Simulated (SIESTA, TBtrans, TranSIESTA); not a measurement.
# Transport through 11 atomic layers of GaAs(001), As-terminated, between Au(100) leads (relaxed at zero bias, lead layers held), part 2 of 4

Aim: how much does the transmission of 11 atomic layers of GaAs(001), As-terminated, between Au(100) leads (relaxed at zero bias, lead layers held) hang on the level of theory, and what does each level cost? The current runs along the third cell vector; the first and last atoms are layers of the leads.

SIESTA 5.4.2, TranSIESTA 5.4.2 and TBtrans 5.4.2; PBE, numerical atomic orbitals (DZP), PseudoDojo norm-conserving files converted to PSML; other levels are named step by step (the session's first sound run).

So far. Step 2 (Relaxing the channel): The path lists 7 of the run's 8 geometries; the energy of the last one is missing from the table. From the first geometry to the last the energy changes by -0.365 eV. Step 3 (Bulk run of the lead): SIESTA lists orbital radii in bohr. The longest on the lead's atoms, 6.13 bohr, is 3.24 Å, so two such orbitals overlap up to 6.49 Å; the nearest atoms of layers two apart are 10.63 Å apart.

**4. The junction at zero bias**

This step: PBE, numerical atomic orbitals (DZP), PseudoDojo norm-conserving files converted to PSML; open system by non-equilibrium Green functions (TranSIESTA 5.4.2).

System of this step: 11 atomic layers of GaAs(001), As-terminated, between Au(100) leads as built, then relaxed. The cell holds 37 atoms: 26 Au, 6 As and 5 Ga. Its edges and angles: a = 4.170 Å, b = 4.170 Å, c = 42.270 Å, α = 90.0°, β = 90.0°, γ = 90.0°. Regions: left electrode layer, 8 atoms (8 Au); scattering region, 21 atoms (10 Au, 6 As and 5 Ga); right electrode layer, 8 atoms (8 Au). The structure's axis is c.

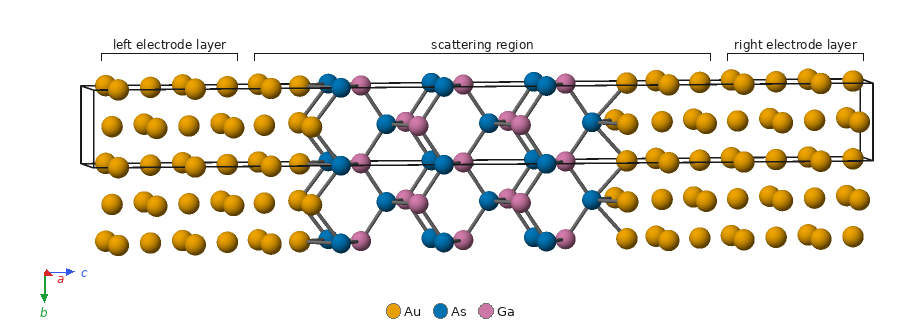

The cell of this step (gold orange, arsenic blue, gallium pink). 1×2×1 cells are drawn. Some periodic images of atoms are drawn too.

The scattering region is made self-consistent with the leads attached; the density comes from a contour in the complex plane, and the charge is free to flow in or out.

DEV.fdf reads:

```
SystemLabel DEV
NumberOfAtoms 37
NumberOfSpecies 3
%block ChemicalSpeciesLabel
  1 79 Au
  2 33 As
  3 31 Ga
%endblock ChemicalSpeciesLabel
LatticeConstant 1.0 Ang
%block LatticeVectors
  4.170000 0.000000 0.000000
  0.000000 4.170000 0.000000
  0.000000 0.000000 42.269682
%endblock LatticeVectors
AtomicCoordinatesFormat Ang
%block AtomicCoordinatesAndAtomicSpecies
  0.000000 0.000000 1.042500 1
  2.085000 2.085000 1.042500 1
  2.085000 0.000000 3.127500 1
  0.000000 2.085000 3.127500 1
  0.000000 0.000000 5.212500 1
  2.085000 2.085000 5.212500 1
  2.085000 0.000000 7.297500 1
  0.000000 2.085000 7.297500 1
  -0.000000 0.000000 9.322296 1
  2.085000 2.085000 9.304082 1
  2.085000 -0.000000 11.221035 1
  -0.000000 2.085000 11.519922 1
  -0.000000 -0.000000 13.113663 2
  2.085000 -0.000000 14.542630 3
  2.085000 2.085000 15.921531 2
  0.000000 2.085000 17.316483 3
  -0.000000 0.000000 18.701368 2
  2.085000 0.000000 20.092372 3
  2.085000 2.085000 21.483587 2
  0.000000 2.085000 22.868676 3
  -0.000000 -0.000000 24.263116 2
  2.085000 -0.000000 25.640522 3
  2.085000 2.085000 27.071233 2
  2.085000 0.000000 28.964479 1
  0.000000 2.085000 28.667036 1
  -0.000000 -0.000000 30.891101 1
  2.085000 2.085000 30.873408 1
  2.085000 -0.000000 32.922277 1
  0.000000 2.085000 32.927104 1
  0.000000 0.000000 34.972182 1
  2.085000 2.085000 34.972182 1
  2.085000 0.000000 37.057182 1
  0.000000 2.085000 37.057182 1
  0.000000 0.000000 39.142182 1
  2.085000 2.085000 39.142182 1
  2.085000 0.000000 41.227182 1
  0.000000 2.085000 41.227182 1
%endblock AtomicCoordinatesAndAtomicSpecies
XC.Functional GGA
XC.Authors PBE
PAO.BasisSize DZP
PAO.EnergyShift 0.01 Ry
PAO.SplitNorm 0.15
Mesh.Cutoff 300 Ry
ElectronicTemperature 300 K
Spin non-polarized
MaxSCFIterations 200
SCF.MustConverge true
SCF.DM.Tolerance 0.002
SCF.H.Tolerance 0.03 eV
TS.SCF.DM.Tolerance 0.0001
TS.SCF.H.Tolerance 2.205e-04 Ry
SCF.Mixer.Method Pulay
SCF.Mixer.Weight 0.05
SCF.Mixer.History 10
WriteMullikenPop 1
%block kgrid.MonkhorstPack
  6 0 0 0.0
  0 6 0 0.0
  0 0 2 0.0
%endblock kgrid.MonkhorstPack
%block TS.Elecs
  Left
  Right
%endblock TS.Elecs
%block TS.Elec.Left
  HS ELEC.TSHS
  DM-init bulk
  chemical-potential Left
  semi-inf-direction -A3
  electrode-position 1
  bulk true
  Eta 0.0001 eV
  Out-of-core true
  tbt.Out-of-core false
%endblock TS.Elec.Left
%block TS.Elec.Right
  HS ELEC.TSHS
  DM-init bulk
  chemical-potential Right
  semi-inf-direction +A3
  electrode-position end -1
  bulk true
  Eta 0.0001 eV
  Out-of-core true
  tbt.Out-of-core false
%endblock TS.Elec.Right
%block TS.ChemPots
  Left
  Right
%endblock TS.ChemPots
%block TS.ChemPot.Left
  mu V/2
  contour.eq
    begin
      C-Left
      T-Left
    end
%endblock TS.ChemPot.Left
%block TS.Contour.C-Left
  part circle
  from -130.0 eV + V/2 to -10 kT + V/2
  points 40
  method g-legendre
%endblock TS.Contour.C-Left
%block TS.Contour.T-Left
  part tail
  from prev to inf
  points 10
  method g-fermi
%endblock TS.Contour.T-Left
%block TS.ChemPot.Right
  mu -V/2
  contour.eq
    begin
      C-Right
      T-Right
    end
%endblock TS.ChemPot.Right
%block TS.Contour.C-Right
  part circle
  from -130.0 eV - V/2 to -10 kT - V/2
  points 40
  method g-legendre
%endblock TS.Contour.C-Right
%block TS.Contour.T-Right
  part tail
  from prev to inf
  points 10
  method g-fermi
%endblock TS.Contour.T-Right
TS.Elecs.Neglect.Principal true
TS.Contours.Eq.Pole 2.5 eV
%block TS.Contours.nEq
  neq
%endblock TS.Contours.nEq
%block TS.Contour.nEq.neq
  part line
  from -|V|/2 - 5 kT to |V|/2 + 5 kT
  delta 0.02 eV
  method mid-rule
%endblock TS.Contour.nEq.neq
Diag.ParallelOverK true
SaveElectrostaticPotential true
DM.UseSaveDM true
SolutionMethod transiesta
TS.Voltage 0 eV
TS.SCF.dQ.Converge false
TS.Contours.nEq.Eta 0.005 eV
```

Command:

```
$ OMP_NUM_THREADS=1 mpirun -n 8 siesta DEV.fdf > dzp.scf0.out
```

Log:

```text
[set-up: chosen lines alone; mixer, timer, moment and ruler lines and repeats of a warning are left out throughout]
                           *  WELCOME TO SIESTA  *
reinit: Reading from file DEV.fdf
reinit: System Label: DEV
Semicore shell(s) with  8 electrons included in the valence for Au
Semicore shell(s) with 10 electrons included in the valence for As
Semicore shell(s) with 10 electrons included in the valence for Ga
# WARNING: This information might be incomplete!
siesta: System type = bulk
initatomlists: Number of atoms, orbitals, and projectors:     37   692   848
redata: Spin configuration                          = none
redata: Mesh Cutoff                                 =   300.0000 Ry
redata: Max. number of SCF Iter                     =      200
Total number of electrons:   649.000000
siesta: k-grid: Number of k-points = 46
Electrode: Left has very few k-points in the semi-infinite direction, at least 20 is recommended.
ts: Voltage                                         =    0.0000 Volts
ts: Electronic temperature                          =  300.000000 K
ts: Solution method                                 =    BTD
ts:           >> Electrodes <<
ts: >> Left
ts:   Semi-infinite direction for electrode         = negative wrt. E3
ts:   Chemical shift                                =    0.000000 eV
ts:   Electronic temperature                        =  300.000000 K
ts:   Bulk H, S in electrode region                 =    T
ts: >> Right
ts:   Semi-infinite direction for electrode         = positive wrt. E3
ts:   Chemical shift                                =    0.000000 eV
ts:   Electronic temperature                        =  300.000000 K
ts:   Bulk H, S in electrode region                 =    T
ts:            >> Residual contour <<
ts:    Number of poles                              =   16
ts:          >> Equilibrium contour <<
 Left principal cell is perfect!
 Right principal cell is perfect!
Attempting to read DM, EDM from TSDE file... Failed...
Attempting to read DM from file... Failed...
transiesta: Initialization run using siesta
InitMesh: MESH = 48 x 48 x 450 = 1036800
InitMesh: Mesh cutoff (required, used) =   300.000   313.234 Ry
[...]
iscf     Eharris(eV)        E_KS(eV)     FreeEng(eV)     dDmax    Ef(eV) dHmax(eV)
   scf:    1  -122741.429211  -129259.189900  -129259.276074  1.714794 -0.295536705.674961
   scf:    2   413403.569942    35267.288660    35267.223245 23.858773 15.970119**********
   scf:    3  -142368.340607  -132293.201894  -132293.240888 23.937313  0.021500147.529083
   scf:    4  -132398.712852  -132429.068727  -132429.096456  0.407358  0.171246 82.228451
   scf:    5  -132463.692169  -132466.270646  -132466.297531  0.110425  0.106811 44.469378
   scf:    6  -132496.049561  -132482.223354  -132482.248659  0.147795 -0.169279 46.615264
   scf:    7  -132501.845794  -132493.827293  -132493.853285  0.155879 -0.705846 55.840133
   scf:    8  -132531.891475  -132515.822523  -132515.846343  0.252878 -1.615994 44.385016
   scf:    9  -132530.156862  -132523.760402  -132523.788307  0.073289 -1.843220 29.899049
   scf:   10  -132527.132311  -132529.478532  -132529.504569  0.137675 -2.230635  6.324859
   scf:   11  -132529.340754  -132529.555776  -132529.583209  0.049389 -2.209251  6.895565
   scf:   12  -132529.288828  -132529.854877  -132529.882785  0.028507 -2.207653  4.087202
   scf:   13  -132529.749811  -132529.992923  -132530.020668  0.031285 -2.265664  1.964726
   scf:   14  -132530.032479  -132530.046393  -132530.074353  0.012682 -2.254447  0.762871
   scf:   15  -132530.034120  -132530.044689  -132530.072714  0.007604 -2.256639  1.315399
   scf:   16  -132530.059199  -132530.053427  -132530.081584  0.005180 -2.265716  0.633198
   scf:   17  -132530.059682  -132530.058026  -132530.086167  0.003558 -2.266267  0.256437
   scf:   18  -132530.058608  -132530.058432  -132530.086562  0.001209 -2.270413  0.092919
   scf:   19  -132530.058878  -132530.058703  -132530.086843  0.001767 -2.274656  0.091402
   scf:   20  -132530.058759  -132530.058748  -132530.086893  0.000291 -2.274361  0.042989
   scf:   21  -132530.058818  -132530.058788  -132530.086943  0.000488 -2.275343  0.034133
   scf:   22  -132530.058885  -132530.058847  -132530.087017  0.000737 -2.274773  0.028153
SCF Convergence by DM+H criterion
max |DM_out - DM_in|         :     0.0007370552
max |H_out - H_in|      (eV) :     0.0281534993
SCF cycle converged after 22 iterations
[...]
*  WELCOME TO TRANSIESTA  *
[...]
transiesta: Initializing bulk DM in electrodes.
[...]
transiesta: Charge distribution, target =    649.00000
Total charge                  [Q]  :    649.01102
Device                        [D]  :    343.86310
Left                          [E1] :   150.85302
Left                 / device [C1] :     1.14513
Right                         [E2] :   150.85302
Right                / device [C2] :     1.14977
Other                         [O]  :      1.14698
Excess charge                [dQ]  :  1.10214E-02
ts-q:         D        E1        C1        E2        C2         dQ
ts-q:   344.285   150.853     1.483   150.853     1.400  0.102E+01
[...]
iscf     Eharris(eV)        E_KS(eV)     FreeEng(eV)     dDmax    Ef(eV) dHmax(eV)
[... further lines left out ...]
ts-q:   343.838   150.853     1.193   150.853     1.184  0.683E-01
ts-scf:    7  -152075.213324  -152075.631378  -152075.631378  0.006910 -2.274773  0.287673
ts-q:   343.855   150.853     1.178   150.853     1.175  0.608E-01
ts-scf:    8  -152075.113134  -152075.373249  -152075.373249  0.004844 -2.274773  0.143494
ts-q:   343.854   150.853     1.174   150.853     1.172  0.530E-01
ts-scf:    9  -152075.219081  -152075.295873  -152075.295873  0.001529 -2.274773  0.160332
ts-q:   343.860   150.853     1.176   150.853     1.173  0.619E-01
ts-scf:   10  -152075.628539  -152075.463046  -152075.463046  0.002470 -2.274773  0.078323
ts-q:   343.833   150.853     1.154   150.853     1.161  0.668E-03
ts-scf:   11  -152074.271280  -152074.869002  -152074.869002  0.012174 -2.274773  0.716901
ts-q:   343.852   150.853     1.177   150.853     1.173  0.556E-01
ts-scf:   12  -152076.492869  -152075.689739  -152075.689739  0.008490 -2.274773  0.076636
ts-q:   343.853   150.853     1.175   150.853     1.172  0.537E-01
ts-scf:   13  -152075.524353  -152075.607057  -152075.607057  0.000746 -2.274773  0.072785
ts-q:   343.851   150.853     1.177   150.853     1.173  0.538E-01
ts-scf:   14  -152075.875660  -152075.741391  -152075.741391  0.001335 -2.274773  0.018067
ts-q:   343.851   150.853     1.177   150.853     1.173  0.542E-01
ts-scf:   15  -152075.774376  -152075.757906  -152075.757906  0.000092 -2.274773  0.003945
ts-q:   343.851   150.853     1.177   150.853     1.173  0.542E-01
ts-scf:   16  -152075.760093  -152075.758998  -152075.758998  0.000072 -2.274773  0.005471
ts-q:   343.851   150.853     1.177   150.853     1.173  0.542E-01
ts-scf:   17  -152075.774269  -152075.766632  -152075.766632  0.000127 -2.274773  0.001291
ts-q:   343.851   150.853     1.177   150.853     1.173  0.542E-01
ts-scf:   18  -152075.759321  -152075.762976  -152075.762976  0.000064 -2.274773  0.001187
SCF Convergence by DM+H criterion
max |DM_out - DM_in|         :     0.0000641504
max |H_out - H_in|      (eV) :     0.0011871920
     Q(TS) - Q(dev)          :     0.0541587656
SCF cycle converged after 18 iterations
[...]
siesta: E_KS(eV) =          -132530.1389
[...]
Max    2.039467    constrained
[...]
Max    2.039467    constrained
[...]
transiesta: Charge distribution, target =    649.00000
Total charge                  [Q]  :    649.05416
Device                        [D]  :    343.85129
Left                          [E1] :   150.85302
Left                 / device [C1] :     1.17712
Right                         [E2] :   150.85302
Right                / device [C2] :     1.17273
Other                         [O]  :      1.14698
Excess charge                [dQ]  :  5.41588E-02
[...]
siesta: Final energy (eV):
siesta:  Band Struct. =  -20091.044481
siesta:       Kinetic =   51047.123765
siesta:       Hartree =  148078.711819
siesta:         Edftu =       0.000000
siesta:       Eso     =       0.000000
siesta:    Ext. field =       0.000000
siesta:         Exch. =  -23728.361178
siesta:         Corr. =   -1420.155716
siesta:     Bulk bias =       0.000000
siesta:   Exch.-corr. =  -25148.516894
siesta:  Ion-electron = -349621.090339
siesta:       Ion-ion =   43113.632739
siesta:       Ekinion =       0.000000
siesta: D3 dispersion =       0.000000
siesta:         Total = -132530.138910
ts:         E-dN  =       0.000000
ts:     Band Stru =   -9899.323120
ts:       Kinetic =   32580.435213
ts:      Ion-elec = -350700.025853
ts:         Total = -152075.762976
siesta:         Fermi =      -2.274773
[...]
WARNING: BASIS_ENTHALPY and BASIS_HARRIS_ENTHALPY files are deprecated. They will be removed in future releases.
[...]
Job completed
Job completed
```

Wall time 5.4 min (8 MPI ranks of Arm Neoverse V2, shared host); peak memory 2.5 GiB.

This step gave:

- orbitals: 692
- excess charge of the open region: 0.0542 e

The open region is not held to a fixed charge; it ends 0.054 electron over neutrality, which can shift levels.

**5. Transmission at zero bias**

This step: PBE, numerical atomic orbitals (DZP), PseudoDojo norm-conserving files converted to PSML; open system by non-equilibrium Green functions (TBtrans 5.4.2).

T(E) comes from the Green function of the saved Hamiltonian with both leads attached, energy by energy.

TBT.fdf reads:

```
TS.Voltage 0 eV
%block TBT.k
  12 0 0 0.0
  0 12 0 0.0
  0 0 1 0.0
%endblock TBT.k
%block TBT.Contour.line
  from -0.62 eV to 0.62 eV
  delta 0.04 eV
  method mid-rule
%endblock TBT.Contour.line
TBT.T.Bulk true
TBT.DOS.Gf true
TBT.T.Eig 0
TBT.Elecs.Eta 0.0001 eV
%include DEV.fdf
```

Command:

```
$ OMP_NUM_THREADS=1 mpirun -n 8 tbtrans TBT.fdf > dzp.tbt0.out
```

Log:

```text
[set-up: chosen lines alone; mixer, timer, moment and ruler lines and repeats of a warning are left out throughout]
                           *  WELCOME TO TBtrans  *
reinit: Reading from file TBT.fdf
reinit: System Label: DEV
tbt: Number of transport k-points = 74
tbt: Electronic temperature (reference)             =  300.0000 K
tbt: No applied bias
tbt:           >> Electrodes <<
tbt: >> Left
tbt:   Chemical shift                               =    0.000000 eV
tbt:   Electronic temperature                       =  300.000000 K
tbt:   Electrode self-energy imaginary Eta          =  0.1000E-03 eV
tbt: >> Right
tbt:   Chemical shift                               =    0.000000 eV
tbt:   Electronic temperature                       =  300.000000 K
tbt:   Electrode self-energy imaginary Eta          =  0.1000E-03 eV
ts:              >> TBtrans contour <<
 Left principal cell is perfect!
 Right principal cell is perfect!
Region (21): [A]-device
  [ 9 -- 29 ]
  [ 1 -- 8 ]
  [ 9 -- 14 ]
  [ 30 -- 37 ]
  [ 23 -- 29 ]
Region (4): [TRI] device region
tbt: [memory] sum of electrode and sparse: 12.457 MB
tbt: Estimated file size of DEV.TBT.nc: 6.091 MB
[...]
Currents (ensure entire Fermi function window):
Left -> Right, V [V] / I [A]:  0.00000     V /  0.00000     A
Left -> Right, V [V] / P [W]:  0.00000     V /  0.00000     W
```

Run time: 1.7 min. Hardware: 8 MPI ranks; peak memory 0.44 GiB.

Numbers from this step:

| Property | Result |
| --- | --- |
| transmission at the Fermi level | 0.07331 |
| open channels of the lead | 1.923 |
| conductance | 0.08070 G₀ |
| conductance per area | 3.60e13 S/m² |

One spin. Table of transmission by energy, zero at the Fermi level:

```csv
energy (eV),transmission
-0.600,0.0374
-0.520,0.0424
-0.440,0.0433
-0.400,0.0469
-0.320,0.0566
-0.240,0.0702
-0.160,0.0674
-0.120,0.0677
-0.040,0.0908
0.000,0.0733
0.040,0.0858
0.120,0.0827
0.160,0.0883
0.240,0.112
0.320,0.115
0.400,0.144
0.440,0.124
0.520,0.118
0.600,0.122
```

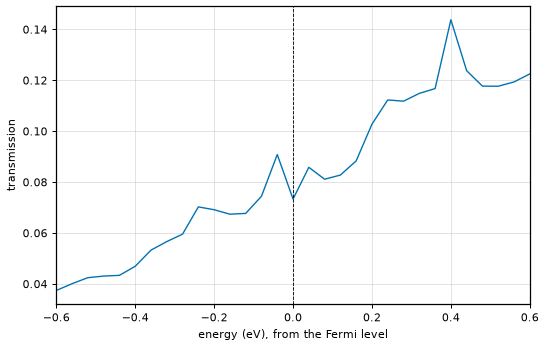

Transmission against energy.

At the mean Fermi level; k in fractions of b1, b2. Transmission by k, the first 40 of 74 rows:

```csv
k1,k2,weight,t
-0.4167,0,0.01389,0.4291
-0.3333,0,0.01389,0.2709
-0.25,0,0.01389,0.2742
-0.1667,0,0.01389,0.1093
-0.08333,0,0.01389,0.414
0,0,0.006944,0.9901
0.5,0,0.006944,0.5575
-0.4167,0.08333,0.01389,0.0424
-0.3333,0.08333,0.01389,0.03621
-0.25,0.08333,0.01389,0.04522
-0.1667,0.08333,0.01389,0.01016
-0.08333,0.08333,0.01389,0.2919
0,0.08333,0.01389,0.4174
0.08333,0.08333,0.01389,0.2919
0.1667,0.08333,0.01389,0.01016
0.25,0.08333,0.01389,0.04522
0.3333,0.08333,0.01389,0.03621
0.4167,0.08333,0.01389,0.0424
0.5,0.08333,0.01389,0.05394
-0.4167,0.1667,0.01389,9.83e-4
-0.3333,0.1667,0.01389,0.002057
-0.25,0.1667,0.01389,0.002467
-0.1667,0.1667,0.01389,0.005472
-0.08333,0.1667,0.01389,0.007052
0,0.1667,0.01389,0.1157
0.08333,0.1667,0.01389,0.007052
0.1667,0.1667,0.01389,0.005472
0.25,0.1667,0.01389,0.002467
0.3333,0.1667,0.01389,0.002057
0.4167,0.1667,0.01389,9.83e-4
0.5,0.1667,0.01389,9.74e-6
-0.4167,0.25,0.01389,8.48e-4
-0.3333,0.25,0.01389,4.20e-4
-0.25,0.25,0.01389,1.35e-5
-0.1667,0.25,0.01389,0.002258
-0.08333,0.25,0.01389,0.03964
0,0.25,0.01389,0.2572
0.08333,0.25,0.01389,0.03964
0.1667,0.25,0.01389,0.002258
0.25,0.25,0.01389,1.35e-5
```

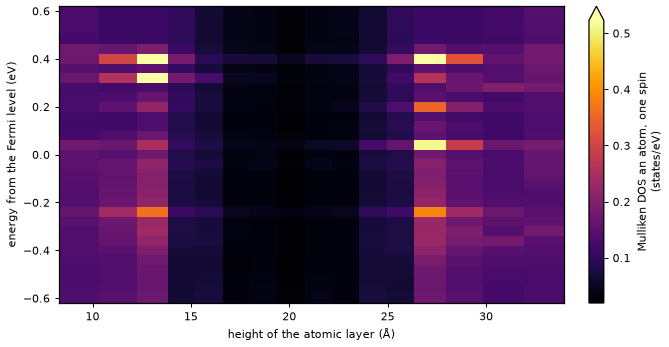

Mulliken DOS an atom, one spin over height of the atomic layer and energy from the Fermi level.

One spin. Table of open channels of the lead by energy, zero at the Fermi level:

```csv
energy (eV),open channels of the lead
-0.600,1.70
-0.520,1.76
-0.440,1.78
-0.400,1.78
-0.320,1.76
-0.240,1.81
-0.160,1.81
-0.120,1.87
-0.040,1.92
0.000,1.92
0.040,1.92
0.120,1.87
0.160,1.92
0.240,1.92
0.320,1.98
0.400,1.98
0.440,1.98
0.520,1.92
0.600,1.98
```

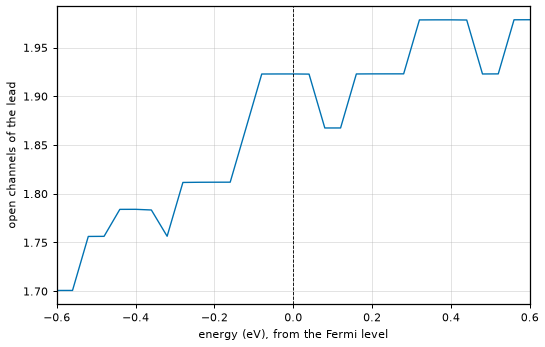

Open channels of the lead, plotted against energy.

One spin; device region. Density of states, device against energy, zero at the Fermi level; read off at these points:

```csv
energy (eV),"density of states, device (states/eV)"
-0.600,2.16
-0.520,2.10
-0.440,2.18
-0.400,2.31
-0.320,2.56
-0.240,3.29
-0.160,2.29
-0.120,2.29
-0.040,2.47
0.000,2.28
0.040,3.43
0.120,2.03
0.160,1.96
0.200,2.65
0.240,2.12
0.320,3.30
0.400,4.66
0.440,2.53
0.520,1.95
0.600,1.99
```

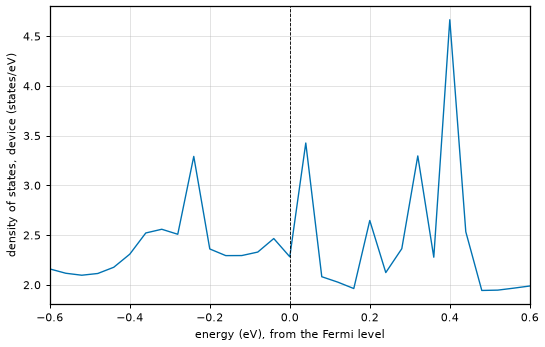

Density of states, device against energy.

The conductance is 0.0807 G0. That is a thermal mean; T at the Fermi level itself gives 0.0733 G0, and T(E) is not smooth near it. By hand: With G0 = 2e²/h = 77.48 µS, G = 0.0807 × 77.48 µS = 6.25 µS, a resistance of 160 kΩ a cell. Per area that is a resistance of 0.0278 Ω µm².

**6. The junction at zero bias, case periodic cell**

This step: PBE, numerical atomic orbitals (DZP), PseudoDojo norm-conserving files converted to PSML; periodic run of the junction (SIESTA 5.4.2).

Changed here: periodic cell. A periodic run needs no contour and no self-energies in its cycle; at zero bias it agrees with the open one where the leads screen well.

Edit DEV.fdf of step 4 so:

```diff
@@ -64,6 +64,4 @@
 SCF.MustConverge true
-SCF.DM.Tolerance 0.002
-SCF.H.Tolerance 0.03 eV
-TS.SCF.DM.Tolerance 0.0001
-TS.SCF.H.Tolerance 2.205e-04 Ry
+SCF.DM.Tolerance 0.0001
+SCF.H.Tolerance 0.001 eV
 SCF.Mixer.Method Pulay
@@ -161,5 +159,3 @@
 DM.UseSaveDM true
-SolutionMethod transiesta
-TS.Voltage 0 eV
-TS.SCF.dQ.Converge false
-TS.Contours.nEq.Eta 0.005 eV
+SolutionMethod diagon
+TS.HS.Save true
```

Command:

```
$ OMP_NUM_THREADS=1 mpirun -n 8 siesta DEV.fdf > periodic.scf0.out
```

Log:

```text
[...]
initatomlists: Number of atoms, orbitals, and projectors:     37   692   848
siesta: k-grid: Number of k-points = 46
Attempting to read DM from file... Failed...
InitMesh: MESH = 48 x 48 x 450 = 1036800
[...]
iscf     Eharris(eV)        E_KS(eV)     FreeEng(eV)     dDmax    Ef(eV) dHmax(eV)
[...]
scf:   27  -132530.058857  -132530.058857  -132530.087051  0.000052 -2.303484  0.004039
   scf:   28  -132530.058856  -132530.058857  -132530.087053  0.000206 -2.303659  0.002218
   scf:   29  -132530.058856  -132530.058856  -132530.087053  0.000060 -2.303702  0.001183
   scf:   30  -132530.058856  -132530.058856  -132530.087053  0.000037 -2.303720  0.000757
[...]
SCF Convergence by DM+H criterion
max |DM_out - DM_in|         :     0.0000365699
max |H_out - H_in|      (eV) :     0.0007568015
SCF cycle converged after 30 iterations
siesta:         Total = -132530.058856
siesta:         Fermi =      -2.303720
Job completed
```

Wall time 4.3 min (8 MPI ranks); peak memory 2.5 GiB.

Counted from each run's Fermi level, the end layer's on-site energies lie 0.021 eV from those of the bulk electrode, a small step on average.

(Part 2 of 4 ends here.)

[Logs are printed without paths, hosts, clocks, repeated set-up lines and the standing remarks that a program may print on its own settings, such as how far it seeks lower states.]

[Hosts, paths, dates, database ids (printed as entryN), source tags and the programs' standing remarks are cut or masked in the printed files.]

[The hand estimate by Mott's formula is printed only where it lies within 25 % of the full integral.]
